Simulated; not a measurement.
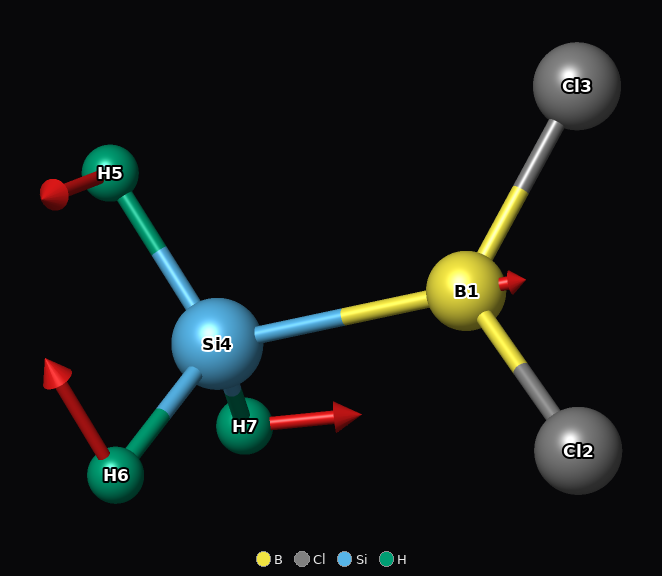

The arrows show one normal mode. Harmonic vibrations computed with RKS PBE0-D4/def2-TZVP at a stationary point of the same level.

Question: At what wavenumber does it lie?

Answer: 937 cm⁻¹; it is mode 10 of 15 counted from the lowest.

The PBE0-D4/def2-TZVP vibrational analysis behind this (7 atoms in its input) took 53 s of wall time on 4 threads of Arm Neoverse V1. The host was shared with other jobs. The program was a development build.
